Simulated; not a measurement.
Molecular dynamics of CuGe16 (part 1 of 3)

CuGe16 (defect cell, 17 atoms in the cell), computed with DFT r2SCAN, scalar-relativistic, plane waves, PAW, PAW set soft_1, no spin polarisation.

It belongs to a series of runs on one base structure; here: dynamics from the last frame of the run before. Figures and captions count atoms from 1; the log counts them from 0 in places.

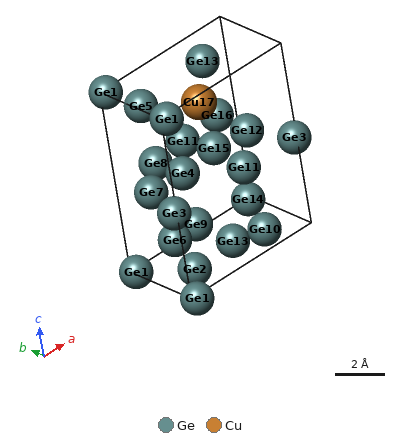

**Figure 1.** The structure as given in the input (spheres-only view of the cell of the calculation, seen slightly off an axis; atoms are numbered from 1 in the order of the input). An atom can appear more than once, as a periodic image.

### Input
```yaml
accuracy: low
crystal:
  lattice:
    - [0.0, 5.66, 5.66]
    - [5.66, 0.0, 5.66]
    - [5.66, 5.66, 0.0]
  atoms:
    - { symbol: Ge, position: [0.03751635, -0.01621021, -0.01295305] }
    - { symbol: Ge, position: [0.13273836, 0.16321832, 0.0839143] }
    - { symbol: Ge, position: [0.00357447, 0.05446589, 0.46477014] }
    - { symbol: Ge, position: [0.15174176, 0.13169086, 0.61360082] }
    - { symbol: Ge, position: [0.10152367, 0.55218899, -0.0527925] }
    - { symbol: Ge, position: [0.21299467, 0.61492155, 0.14500398] }
    - { symbol: Ge, position: [0.04244941, 0.49049017, 0.50094345] }
    - { symbol: Ge, position: [0.18299617, 0.65651641, 0.57919944] }
    - { symbol: Ge, position: [0.51159927, -0.10192526, 0.06496563] }
    - { symbol: Ge, position: [0.67279758, 0.0784261, 0.08967891] }
    - { symbol: Ge, position: [0.55549014, -0.01579301, 0.49755939] }
    - { symbol: Ge, position: [0.66878507, 0.08181412, 0.64153176] }
    - { symbol: Ge, position: [0.58233758, 0.45909173, 0.00819074] }
    - { symbol: Ge, position: [0.76776523, 0.5020725, 0.15488258] }
    - { symbol: Ge, position: [0.56415141, 0.47594004, 0.52884709] }
    - { symbol: Ge, position: [0.67914008, 0.59773746, 0.64638048] }
    - { symbol: Cu, position: [0.41694507, 0.25463277, 0.87937304] }
basis:
  ecutwfc: 500.0
kpoints:
  mp_grid: { grid: [2, 2, 2] }
hamiltonian:
  xc: r2scan
  pseudopotentials: { kind: paw, paw: { folder: soft_1 } }
scf:
  occupations: { method: fermi_dirac, width: 0.15 }
  lower_state_search: "off"
md:
  timestep: 3
  n_steps: 160
  ensemble: nvt_nose_hoover
  temperature: 1680.0
  initial_velocities: maxwell_boltzmann
  seed: 223162
  nose_hoover: { tau: 50.0, chain_length: 1 }
```

Run as:
```bash
dft run input.yaml --threads 4 --pin off --max-ram 10240MiB --backend cpu --events-out ev --progress --plain --runs-dir out
```

### The program's output
```
Warning: md: disabling space-group detection — thermal motion breaks the input geometry's symmetry, so no spatial operation reduces the k-mesh or symmetrises the density; time reversal is kept, so that k and −k are solved as one point where they differ and the mesh holds both, and exact exchange and, on two spinor components, a DFT+U term hold to it where the run has them: on two components no moment then forms, and a state that bears one, which a typed moment (crystal.atoms[].spin; refused beside efield: under a hybrid functional) reaches, can lie lower, under hf by electronvolts; crystal.symmetry.detect: false (a key that needs symmetry detection or time reversal refuses this as the deck is read) with time_reversal: false beside it drops time reversal too
settings of this run that can trade accuracy for cost: accuracy: low. Do not mix this run's numbers with those of runs without the same settings; the input reference describes each key
band count auto-derived: 149 (N_el = 243.0; filled up to band 122; 146 by the electrons, moments and atoms)
Engine: dft, aarch64-unknown-linux-gnu
Pseudopotentials: kind: paw
Pseudopotential: Ge, paw, valence charge 14, recommended cutoff 500 eV (meta_gga), [file]
Pseudopotential: Cu, paw, valence charge 19, recommended cutoff 500 eV (meta_gga), [file]
Functional definition: r2SCAN
  parameter k0 = 0.174
  parameter k1 = 0.065
  parameter a1 = 4.9479
  exchange = r2scan_x(k0 = k0, k1 = k1, a1 = a1)
  correlation = r2scan_c
Crystal: 17 atoms, lattice volume = 362.643 Å³
Basis set: ecut = 500 eV, 9257 PW (Γ), exchange–correlation on 180×180×180 points (27 copies of the dense FFT grid, shifted against one another)
Bands: 149, of which v1, the nominal top of the filled ones, is band 122 counted from 1 (121 counted from 0)
Symmetry: 1 space group operations
k-points: 8
Non-local potential: Ge, projectors of the file, l = 0: 2, l = 1: 2, l = 2: 3, l = 3: 1
Non-local potential: Cu, projectors of the file, l = 0: 3, l = 1: 2, l = 2: 3, l = 3: 1
PAW form: soft (Blöchl's): semilocal exchange-correlation on the pseudo side does not see the compensation charge
PAW frozen core: Ge, regenerated for the run's functional (the file was generated under x = pbe(κ = 0.804, μ = 0.2195149727645171), c = pbe(β = 0.06672455060314922))
PAW frozen core: Cu, regenerated for the run's functional (the file was generated under x = pbe(κ = 0.804, μ = 0.2195149727645171), c = pbe(β = 0.06672455060314922))
PAW one-centre angular grid: Ge, 590 points (default); XC on 160 Gauss nodes
PAW one-centre angular grid: Cu, 590 points (default); XC on 160 Gauss nodes
Initial density: superposition of atomic densities (chi_scale 0.1, normalization cell, long waves kept (reshape's long-wave potential 0.02 eV rms))
Initial wavefunctions: pseudopotential atomic-orbital guess
Functional: x = r2scan, c = r2scan; τ floored in thin density (d = 2e-4 eV/Å³)
iter 1 solved again at ethr=2.64e-3 eV; its pass at ethr=3.10e-3 eV (dr2=6.43e0 eV) is discarded
SCF iter   1: F=-75469.766499 eV  HF=-75472.012445 eV  |F-HF|=2.25e0  |Δ(HF+E_count)|=         —  Δρ=4.93e-2  dr2=6.49e0  dr2_τ=4.53e-2  ethr=2.64e-3  ⟨swp⟩=1.5  Hψ=5498  notcnv=0
preconditioner: auto → Kerker (q_TF=auto, 2.552 Å⁻¹)  [metal: Δε(μ)=0.065 eV  Ē_g=22.816 eV  σ=0.150 eV  W_gap=0.11  n_scr=112 (ndim 8)  ℏωp=29.9 eV  f_vac=0.001  D(μ)=4.41/eV (n_scr^D=14)]
SCF iter   2: F=-75470.279259 eV  HF=-75472.527385 eV  |F-HF|=2.25e0  |Δ(HF+E_count)|=   5.15e-1  Δρ=3.47e-2  dr2=3.22e0  dr2_τ=4.03e-2  ethr=2.64e-3  ⟨swp⟩=3.0  Hψ=2425  notcnv=0
SCF iter   3: F=-75471.040285 eV  HF=-75472.415537 eV  |F-HF|=1.38e0  |Δ(HF+E_count)|=   1.12e-1  Δρ=2.80e-2  dr2=2.22e0  dr2_τ=2.68e-2  ethr=1.33e-3  ⟨swp⟩=2.0  Hψ=2540  notcnv=0  defer=60
SCF iter   4: F=-75472.179598 eV  HF=-75472.298938 eV  |F-HF|=1.19e-1  |Δ(HF+E_count)|=   1.17e-1  Δρ=8.36e-3  dr2=3.66e-1  dr2_τ=1.01e-3  ethr=9.15e-4  ⟨swp⟩=2.0  Hψ=2477  notcnv=0  defer=57
SCF iter   5: F=-75472.265292 eV  HF=-75472.302035 eV  |F-HF|=3.67e-2  |Δ(HF+E_count)|=   3.10e-3  Δρ=2.18e-3  dr2=3.78e-2  dr2_τ=5.13e-4  ethr=1.51e-4  ⟨swp⟩=2.0  Hψ=1599  notcnv=0  defer=57
SCF iter   6: F=-75472.289317 eV  HF=-75472.288636 eV  |F-HF|=6.81e-4  |Δ(HF+E_count)|=   1.34e-2  Δρ=1.75e-3  dr2=1.07e-2  dr2_τ=1.08e-4  ethr=1.56e-5  ⟨swp⟩=2.0  Hψ=2140  notcnv=0  defer=57
SCF iter   7: F=-75472.291231 eV  HF=-75472.291888 eV  |F-HF|=6.58e-4  |Δ(HF+E_count)|=   3.25e-3  Δρ=8.16e-4  dr2=3.36e-3  dr2_τ=2.68e-5  ethr=4.39e-6  ⟨swp⟩=2.0  Hψ=2199  notcnv=0  defer=57
SCF iter   8: F=-75472.292101 eV  HF=-75472.292262 eV  |F-HF|=1.61e-4  |Δ(HF+E_count)|=   3.74e-4  Δρ=4.80e-4  dr2=6.20e-4  dr2_τ=1.67e-5  ethr=1.38e-6  ⟨swp⟩=2.0  Hψ=1450  notcnv=0  defer=57
SCF iter   9: F=-75472.292254 eV  HF=-75472.292329 eV  |F-HF|=7.48e-5  |Δ(HF+E_count)|=   6.63e-5  Δρ=1.27e-4  dr2=9.82e-5  dr2_τ=3.30e-7  ethr=2.55e-7  ⟨swp⟩=2.0  Hψ=2105  notcnv=0  defer=57
SCF iter  10: F=-75472.292288 eV  HF=-75472.292309 eV  |F-HF|=2.08e-5  |Δ(HF+E_count)|=   1.95e-5  Δρ=6.03e-5  dr2=2.82e-5  dr2_τ=5.19e-7  ethr=4.04e-8  ⟨swp⟩=2.0  Hψ=2110  notcnv=0  defer=57
SCF iter  11: F=-75472.292304 eV  HF=-75472.292309 eV  |F-HF|=5.19e-6  |Δ(HF+E_count)|=   2.66e-7  Δρ=3.00e-5  dr2=8.51e-6  dr2_τ=3.81e-7  ethr=1.16e-8  ⟨swp⟩=2.0  Hψ=2141  notcnv=0  defer=57
SCF iter  12: F=-75472.292437 eV  HF=-75472.292449 eV  |F-HF|=1.25e-5  |Δ(HF+E_count)|=   1.40e-4  Δρ=8.21e-5  dr2=1.66e-5  dr2_τ=3.60e-8  ethr=3.50e-9  ⟨swp⟩=2.0  Hψ=2141  notcnv=0  defer=57
SCF iter  13: F=-75472.292448 eV  HF=-75472.292448 eV  |F-HF|=9.47e-8  |Δ(HF+E_count)|=   1.47e-6  Δρ=1.00e-5  dr2=4.56e-7  dr2_τ=1.81e-9  ethr=3.50e-9  ⟨swp⟩=2.0  Hψ=2109  notcnv=0  defer=57
SCF iter  14: F=-75472.292448 eV  HF=-75472.292448 eV  |F-HF|=1.06e-8  |Δ(HF+E_count)|=   7.81e-8  Δρ=2.07e-6  dr2=3.80e-8  dr2_τ=1.72e-10  ethr=1.88e-10  ⟨swp⟩=2.0  Hψ=1415  notcnv=0  defer=57
SCF iter  15: F=-75472.292448 eV  HF=-75472.292448 eV  |F-HF|=9.02e-9  |Δ(HF+E_count)|=   6.84e-9  Δρ=1.03e-6  dr2=8.73e-9  dr2_τ=5.68e-11  ethr=7.00e-12  ⟨swp⟩=4.0  Hψ=3401  notcnv=0
SCF 1 converged in 15 iterations: F = -75472.292448 eV  dr2 = 8.73e-9
  greatest PAW one-centre occupation: 1.001 electrons in one spin orbital (limit 2), on the Cu atom at site 16 (counted from 0), in its partial waves of l = 0
md step     0: t =     0.00 fs  T =  1680.0 K  F+E_penalty+E_count = -75472.29244802 eV  E_kin = 3.474509 eV  conserved = -75468.81793925 eV  (15 SCF iters)
Initial density: handed on by an earlier stage of this run
Initial wavefunctions: those handed on with the density
iter 1 solved again at ethr=4.89e-6 eV; its pass at ethr=3.10e-3 eV (dr2=1.19e-2 eV) is discarded
SCF iter   1: F=-75472.201465 eV  HF=-75472.148823 eV  |F-HF|=5.26e-2  |Δ(HF+E_count)|=         —  Δρ=2.64e-3  dr2=1.29e-2  dr2_τ=5.39e-2  ethr=4.89e-6  ⟨swp⟩=2.1  Hψ=6071  notcnv=0
preconditioner: auto → LDOS  [metal: Δε(μ)=0.055 eV  Ē_g=22.857 eV  σ=0.150 eV  W_gap=0.09  n_scr=112 (ndim 8)  ℏωp=29.9 eV  f_vac=0.060  D(μ)=4.02/eV (n_scr^D=14)  β→1.0]
SCF iter   2: F=-75472.206262 eV  HF=-75472.213589 eV  |F-HF|=7.33e-3  |Δ(HF+E_count)|=   6.48e-2  Δρ=1.45e-3  dr2=9.78e-3  dr2_τ=1.05e-4  ethr=4.89e-6  ⟨swp⟩=2.0  Hψ=2234  notcnv=0
SCF iter   3: F=-75472.210498 eV  HF=-75472.210935 eV  |F-HF|=4.37e-4  |Δ(HF+E_count)|=   2.65e-3  Δρ=5.24e-4  dr2=6.03e-4  dr2_τ=7.16e-6  ethr=4.02e-6  ⟨swp⟩=2.0  Hψ=2191  notcnv=0
SCF iter   4: F=-75472.209339 eV  HF=-75472.211231 eV  |F-HF|=1.89e-3  |Δ(HF+E_count)|=   2.96e-4  Δρ=8.50e-4  dr2=1.58e-3  dr2_τ=1.32e-5  ethr=2.48e-7  ⟨swp⟩=2.0  Hψ=2200  notcnv=0
SCF iter   5: F=-75472.210910 eV  HF=-75472.210926 eV  |F-HF|=1.61e-5  |Δ(HF+E_count)|=   3.05e-4  Δρ=6.05e-5  dr2=2.13e-5  dr2_τ=3.83e-7  ethr=2.48e-7  ⟨swp⟩=2.0  Hψ=2198  notcnv=0
SCF iter   6: F=-75472.210923 eV  HF=-75472.210925 eV  |F-HF|=2.42e-6  |Δ(HF+E_count)|=   6.55e-7  Δρ=2.74e-5  dr2=2.65e-6  dr2_τ=3.17e-8  ethr=8.75e-9  ⟨swp⟩=2.0  Hψ=2199  notcnv=0
SCF iter   7: F=-75472.211072 eV  HF=-75472.211072 eV  |F-HF|=8.14e-8  |Δ(HF+E_count)|=   1.47e-4  Δρ=5.72e-6  dr2=2.10e-7  dr2_τ=2.75e-9  ethr=1.09e-9  ⟨swp⟩=2.0  Hψ=2162  notcnv=0
[...]
md step     1: t =     3.00 fs  T =  1640.9 K  F+E_penalty+E_count = -75472.21107251 eV  E_kin = 3.393570 eV  conserved = -75468.81757389 eV  (9 SCF iters)
[... from here on the SCF iterations and repeated set-up lines of each step are left out, up to the last step ...]
md step     2: t =     6.00 fs  T =  1576.9 K  F+E_penalty+E_count = -75472.07733970 eV  E_kin = 3.261348 eV  conserved = -75468.81673015 eV  (9 SCF iters)
md step     3: t =     9.00 fs  T =  1496.1 K  F+E_penalty+E_count = -75471.90676608 eV  E_kin = 3.094184 eV  conserved = -75468.81538206 eV  (9 SCF iters)
md step     4: t =    12.00 fs  T =  1409.8 K  F+E_penalty+E_count = -75471.72226118 eV  E_kin = 2.915675 eV  conserved = -75468.81370423 eV  (9 SCF iters)
md step     5: t =    15.00 fs  T =  1331.3 K  F+E_penalty+E_count = -75471.55107313 eV  E_kin = 2.753403 eV  conserved = -75468.81212507 eV  (5 SCF iters)
md step     6: t =    18.00 fs  T =  1272.8 K  F+E_penalty+E_count = -75471.41821589 eV  E_kin = 2.632431 eV  conserved = -75468.81120617 eV  (4 SCF iters)
md step     7: t =    21.00 fs  T =  1241.4 K  F+E_penalty+E_count = -75471.33823896 eV  E_kin = 2.567405 eV  conserved = -75468.81135013 eV  (3 SCF iters)
md step     8: t =    24.00 fs  T =  1236.4 K  F+E_penalty+E_count = -75471.30946786 eV  E_kin = 2.557134 eV  conserved = -75468.81251847 eV  (3 SCF iters)
md step     9: t =    27.00 fs  T =  1250.0 K  F+E_penalty+E_count = -75471.31456367 eV  E_kin = 2.585152 eV  conserved = -75468.81420352 eV  (4 SCF iters)
md step    10: t =    30.00 fs  T =  1270.0 K  F+E_penalty+E_count = -75471.32778505 eV  E_kin = 2.626613 eV  conserved = -75468.81569955 eV  (8 SCF iters)
md step    11: t =    33.00 fs  T =  1285.3 K  F+E_penalty+E_count = -75471.32527814 eV  E_kin = 2.658155 eV  conserved = -75468.81645085 eV  (4 SCF iters)
md step    12: t =    36.00 fs  T =  1289.1 K  F+E_penalty+E_count = -75471.29340887 eV  E_kin = 2.666050 eV  conserved = -75468.81626155 eV  (4 SCF iters)
md step    13: t =    39.00 fs  T =  1281.1 K  F+E_penalty+E_count = -75471.23202879 eV  E_kin = 2.649609 eV  conserved = -75468.81529822 eV  (4 SCF iters)
md step    14: t =    42.00 fs  T =  1266.6 K  F+E_penalty+E_count = -75471.15244938 eV  E_kin = 2.619467 eV  conserved = -75468.81396260 eV  (4 SCF iters)
md step    15: t =    45.00 fs  T =  1253.4 K  F+E_penalty+E_count = -75471.07177109 eV  E_kin = 2.592206 eV  conserved = -75468.81273740 eV  (4 SCF iters)
md step    16: t =    48.00 fs  T =  1249.2 K  F+E_penalty+E_count = -75471.00583026 eV  E_kin = 2.583522 eV  conserved = -75468.81203428 eV  (3 SCF iters)
md step    17: t =    51.00 fs  T =  1258.2 K  F+E_penalty+E_count = -75470.96303250 eV  E_kin = 2.602130 eV  conserved = -75468.81206440 eV  (4 SCF iters)
md step    18: t =    54.00 fs  T =  1279.6 K  F+E_penalty+E_count = -75470.94101906 eV  E_kin = 2.646325 eV  conserved = -75468.81276629 eV  (3 SCF iters)
md step    19: t =    57.00 fs  T =  1307.6 K  F+E_penalty+E_count = -75470.92726502 eV  E_kin = 2.704303 eV  conserved = -75468.81383114 eV  (4 SCF iters)
md step    20: t =    60.00 fs  T =  1333.6 K  F+E_penalty+E_count = -75470.90339267 eV  E_kin = 2.758134 eV  conserved = -75468.81480817 eV  (8 SCF iters)
md step    21: t =    63.00 fs  T =  1349.1 K  F+E_penalty+E_count = -75470.85174348 eV  E_kin = 2.790092 eV  conserved = -75468.81524944 eV  (4 SCF iters)
md step    22: t =    66.00 fs  T =  1348.7 K  F+E_penalty+E_count = -75470.76210686 eV  E_kin = 2.789353 eV  conserved = -75468.81485212 eV  (4 SCF iters)
md step    23: t =    69.00 fs  T =  1333.0 K  F+E_penalty+E_count = -75470.63648870 eV  E_kin = 2.756953 eV  conserved = -75468.81356689 eV  (4 SCF iters)
md step    24: t =    72.00 fs  T =  1309.0 K  F+E_penalty+E_count = -75470.49017357 eV  E_kin = 2.707193 eV  conserved = -75468.81165572 eV  (4 SCF iters)
md step    25: t =    75.00 fs  T =  1288.3 K  F+E_penalty+E_count = -75470.34812340 eV  E_kin = 2.664455 eV  conserved = -75468.80964838 eV  (4 SCF iters)
md step    26: t =    78.00 fs  T =  1284.2 K  F+E_penalty+E_count = -75470.23729335 eV  E_kin = 2.655936 eV  conserved = -75468.80815607 eV  (4 SCF iters)
md step    27: t =    81.00 fs  T =  1306.9 K  F+E_penalty+E_count = -75470.17752673 eV  E_kin = 2.702777 eV  conserved = -75468.80760197 eV  (3 SCF iters)
md step    28: t =    84.00 fs  T =  1360.3 K  F+E_penalty+E_count = -75470.17492720 eV  E_kin = 2.813288 eV  conserved = -75468.80802471 eV  (4 SCF iters)
md step    29: t =    87.00 fs  T =  1441.4 K  F+E_penalty+E_count = -75470.22058320 eV  E_kin = 2.981055 eV  conserved = -75468.80909880 eV  (4 SCF iters)
md step    30: t =    90.00 fs  T =  1541.5 K  F+E_penalty+E_count = -75470.29462770 eV  E_kin = 3.188128 eV  conserved = -75468.81034282 eV  (8 SCF iters)
md step    31: t =    93.00 fs  T =  1649.3 K  F+E_penalty+E_count = -75470.37300504 eV  E_kin = 3.411079 eV  conserved = -75468.81134462 eV  (4 SCF iters)
md step    32: t =    96.00 fs  T =  1753.7 K  F+E_penalty+E_count = -75470.43371398 eV  E_kin = 3.626971 eV  conserved = -75468.81189096 eV  (4 SCF iters)
md step    33: t =    99.00 fs  T =  1845.7 K  F+E_penalty+E_count = -75470.46050140 eV  E_kin = 3.817252 eV  conserved = -75468.81197434 eV  (4 SCF iters)
md step    34: t =   102.00 fs  T =  1919.1 K  F+E_penalty+E_count = -75470.44370291 eV  E_kin = 3.969103 eV  conserved = -75468.81171069 eV  (4 SCF iters)
md step    35: t =   105.00 fs  T =  1970.3 K  F+E_penalty+E_count = -75470.37918301 eV  E_kin = 4.074962 eV  conserved = -75468.81123573 eV  (4 SCF iters)
md step    36: t =   108.00 fs  T =  1997.7 K  F+E_penalty+E_count = -75470.26677684 eV  E_kin = 4.131467 eV  conserved = -75468.81062283 eV  (4 SCF iters)
md step    37: t =   111.00 fs  T =  2001.3 K  F+E_penalty+E_count = -75470.10940924 eV  E_kin = 4.138914 eV  conserved = -75468.80985589 eV  (3 SCF iters)
md step    38: t =   114.00 fs  T =  1983.3 K  F+E_penalty+E_count = -75469.91338525 eV  E_kin = 4.101728 eV  conserved = -75468.80885979 eV  (4 SCF iters)
md step    39: t =   117.00 fs  T =  1948.4 K  F+E_penalty+E_count = -75469.68948094 eV  E_kin = 4.029606 eV  conserved = -75468.80757813 eV  (4 SCF iters)
md step    40: t =   120.00 fs  T =  1904.2 K  F+E_penalty+E_count = -75469.45371220 eV  E_kin = 3.938251 eV  conserved = -75468.80607057 eV  (9 SCF iters)
md step    41: t =   123.00 fs  T =  1860.7 K  F+E_penalty+E_count = -75469.22635904 eV  E_kin = 3.848289 eV  conserved = -75468.80457908 eV  (5 SCF iters)
md step    42: t =   126.00 fs  T =  1828.4 K  F+E_penalty+E_count = -75469.02820100 eV  E_kin = 3.781377 eV  conserved = -75468.80350252 eV  (4 SCF iters)
md step    43: t =   129.00 fs  T =  1815.1 K  F+E_penalty+E_count = -75468.87432400 eV  E_kin = 3.753877 eV  conserved = -75468.80323441 eV  (4 SCF iters)
md step    44: t =   132.00 fs  T =  1823.1 K  F+E_penalty+E_count = -75468.76796827 eV  E_kin = 3.770533 eV  conserved = -75468.80391692 eV  (3 SCF iters)
md step    45: t =   135.00 fs  T =  1847.8 K  F+E_penalty+E_count = -75468.69799019 eV  E_kin = 3.821604 eV  conserved = -75468.80530398 eV  (4 SCF iters)
```

Cost: the r2SCAN dynamics run behind this (17 atoms in its input) needed 33 min (wall time) on 4 threads of Arm Neoverse V1, with a peak memory of 2.5 GiB. The host was shared, so the time is rough. The program was a development build.
